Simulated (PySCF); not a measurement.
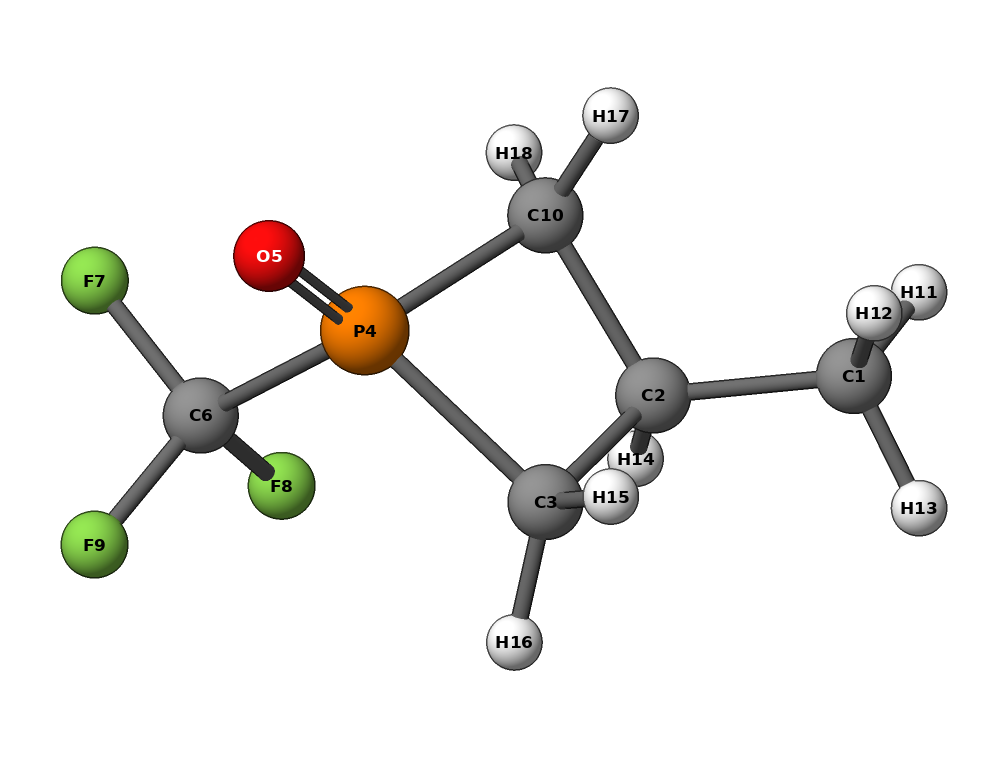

The questions are on IAO charges. The computed structure is the end point of a GFN2-xTB optimisation. No frequency run is at hand to confirm it as a minimum. Properties computed with PBE0/pcSseg-1, gas phase (PySCF 2.14.0).

List the IAO charges.

```csv
atom,value (e)
C1,−0.42
C2,−0.10
C3,−0.54
P4,1.47
O5,−0.86
C6,0.57
F7,−0.27
F8,−0.28
F9,−0.27
C10,−0.54
H11,0.15
H12,0.14
H13,0.15
H14,0.15
H15,0.17
H16,0.17
H17,0.17
H18,0.17
```

The geometry is semi-empirical. Around P such bond lengths and angles can be off by a tenth of an ångström or more and by several degrees, and values that hang on the shape move with them.

Time and hardware: the PBE0/pcSseg-1 NMR shielding run behind this (18 atoms in its input) took 1.9 min (wall time) on one thread (processor not recorded).
